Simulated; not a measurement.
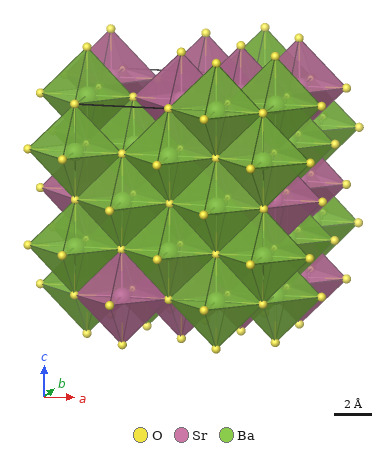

Starting structure of a crystal of O32Sr14Ba18 (a generated structure, set up in P1). The picture is a polyhedral view of the cell of the calculation (origin shifted), seen slightly off an axis.

Theory: DFT, PBEsol, PAW, plane waves.

(plane-wave cutoff 420 eV; k-point mesh 1 × 1 × 1; mesh shifted by (0.5, 0.5, 0.5); no spin polarisation; cell relaxed at fixed shape; force threshold 0.03 eV/Å; at most 80 steps)

```
O Sr Ba
1.0
    10.65724    0.00000    0.00000
     0.00000   10.65724    0.00000
     0.00000    0.00000   10.65724
O Sr Ba
32 14 18
Direct
  0.24940 0.00289 0.99979
  0.24848 0.99843 0.50041
  0.25088 0.49967 0.99809
  0.25091 0.49980 0.50189
  0.74803 0.00038 0.00178
  0.74726 0.00153 0.49721
  0.74493 0.50032 0.00006
  0.75032 0.49873 0.49908
  0.99682 0.25038 0.99844
  0.00413 0.24882 0.50233
  0.99823 0.75294 0.99562
  0.00080 0.74911 0.49825
  0.49810 0.24758 0.99880
  0.50241 0.24710 0.49813
  0.50085 0.75253 0.99834
  0.49964 0.74779 0.49712
  0.00182 0.99778 0.25455
  0.99807 0.00396 0.74801
  0.00061 0.49652 0.24841
  0.99991 0.49943 0.74769
  0.49651 0.99791 0.25204
  0.49657 0.00348 0.75335
  0.49905 0.49916 0.25016
  0.49908 0.49903 0.75048
  0.24989 0.25168 0.24817
  0.24872 0.25139 0.75132
  0.25253 0.74786 0.24810
  0.25192 0.75205 0.75222
  0.74721 0.24762 0.24984
  0.75018 0.25197 0.74935
  0.74969 0.74913 0.25041
  0.75203 0.75193 0.75438
  0.99885 0.00168 0.99994
  0.99931 0.99832 0.50271
  0.00161 0.50085 0.99786
  0.50045 0.99793 0.99887
  0.50006 0.00053 0.50382
  0.49888 0.49960 0.49894
  0.24936 0.74878 0.99945
  0.25345 0.75116 0.49678
  0.75012 0.25170 0.00407
  0.24716 0.99709 0.74799
  0.25171 0.50282 0.74963
  0.75104 0.00068 0.25219
  0.75194 0.00189 0.75078
  0.00016 0.75138 0.75148
  0.00212 0.50164 0.50156
  0.50149 0.49883 0.99667
  0.25028 0.25223 0.00102
  0.25220 0.25136 0.49903
  0.75211 0.25141 0.50186
  0.75360 0.75096 0.00232
  0.75369 0.74928 0.50016
  0.25097 0.99817 0.25151
  0.25207 0.50141 0.24743
  0.75163 0.50038 0.24971
  0.75153 0.50031 0.75051
  0.99844 0.24996 0.25118
  0.99969 0.24965 0.75042
  0.00170 0.75057 0.25056
  0.50218 0.25103 0.25070
  0.49934 0.25144 0.74781
  0.49935 0.74880 0.25098
  0.50034 0.75392 0.75131
```

**Where does the relaxation end?**

O12 moves most relative to the cell: 0.17 Å roughly along [1 1 1]. By element the largest moves are O 0.17 Å, Sr 0.11 Å, Ba 0.08 Å. The drawn cell changes as follows: a = b = c 10.657 → 10.632 Å (−0.2 %); the volume changes by −0.7 %. Near-neighbour distances that change, for instance: O7–Ba48 2.595 → 2.761 Å, O1–Sr39 2.708 → 2.561 Å, O30–Sr41 2.715 → 2.570 Å, O18–Sr46 2.692 → 2.549 Å. Among the angles between lasting bonds that change: O1–Sr36–O15 91.2° → 86.2°, Ba48–O7–Ba52 92.3° → 87.4°, O2–Sr37–O21 88.4° → 93.3°. The space group stays P1 (No. 1). The energy falls by 19.7 meV per atom in 4 geometry steps. Largest force component: 0.79 eV/Å at the start, 0.0062 eV/Å at the end. The pressure goes from −0.17 to −0.02 GPa.

The end point in the same view:

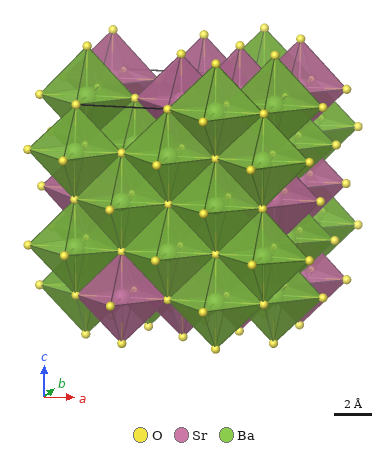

Cost: the run behind this (64 atoms in its input) took 36 s on 7 threads of Arm Neoverse V2. Launch command: `dft run in.yaml --threads 7 --pin off --max-ram 26600MiB --runs-dir r --events-out ev --progress --plain`. The host was shared with other jobs. The program was a development build.
